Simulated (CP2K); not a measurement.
Consider tert-butanol at its PBE geometry (Å).

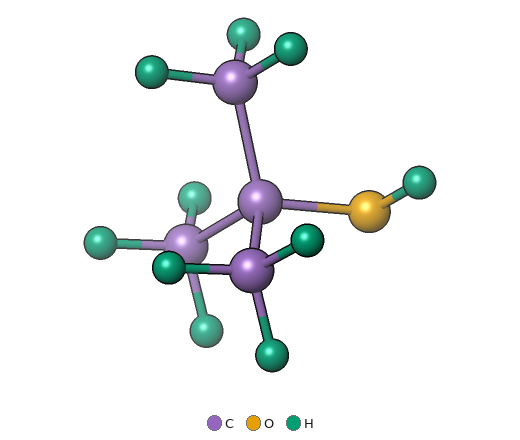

The molecule (carbon purple, oxygen orange, hydrogen teal).

```xyz
15

C    -0.1690   -1.3807   -0.4320
C    -0.0987    0.0081    0.2143
C    -0.6002    1.0937   -0.7434
C     1.3208    0.3174    0.6866
O    -0.9039    0.0206    1.4293
H     0.4666   -1.4338   -1.3275
H     0.1671   -2.1473    0.2786
H    -1.1980   -1.6213   -0.7386
H    -0.5635    2.0746   -0.2513
H     0.0171    1.1362   -1.6520
H    -1.6381    0.8985   -1.0520
H     2.0163    0.3291   -0.1632
H     1.6584   -0.4387    1.4071
H     1.3502    1.2999    1.1758
H    -1.8251   -0.1563    1.1681
```

Method: CP2K XAS_TDP, all-electron GAPW, PBEh(45%), aug-cc-pVDZ, TDA, GW2X-corrected core level, no relativity.

Predict the bright core excitations at the O K edge.

Leading lines: O5 535.27 eV. The leading line of an atom is its first one with 35 % of the strongest within 2.5 eV of its lowest line over the strength cut. Core ionisation energies at this level: O5 538.05 eV.

The first six lines of each atom with a strength over 0.0015:

```tsv
atom	energy (eV)	states	strength, one atom	above the computed threshold
O5 (bonded to C and H)	535.27	1	0.0177	
	536.96	1	0.0259	
	537.03	1	0.0042	
	537.29	1	0.0025	
	537.84	1	0.0038	
	538.15	1	0.0045	yes
```

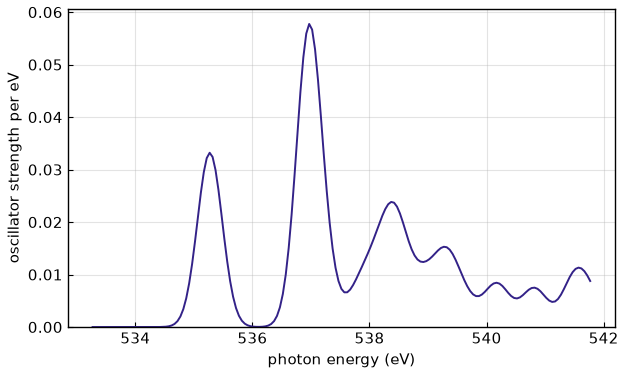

All atoms added, broadened by 0.5 eV.

Lines are vertical, at one geometry, with no vibrational structure. GW2X ionisation energies and lines can be off by 1 to 2 eV either way, and a good line position may hide errors that cancel. These values hold no scalar relativity, about 0.4 eV for O 1s. Rydberg lines, and the discretised continuum above threshold, depend on the basis and the box.

Measured cost: 35 s on 2 threads of Intel Xeon Platinum 8488C (Sapphire Rapids), shared host (CP2K, core-level spectrum, PBEh(45%), all-electron, C4H10O, 15 atoms, basis aug-cc-pVDZ).

[Banner, clock and machine lines of the logs are left out without a mark of their own.]

[Logs are printed without paths, hosts, clocks, repeated set-up lines and the standing remarks that a program may print on its own settings, such as how far it seeks lower states.]

[Hosts, paths, dates, database ids (printed as entryN), source tags and the programs' standing remarks are cut or masked in the printed files.]
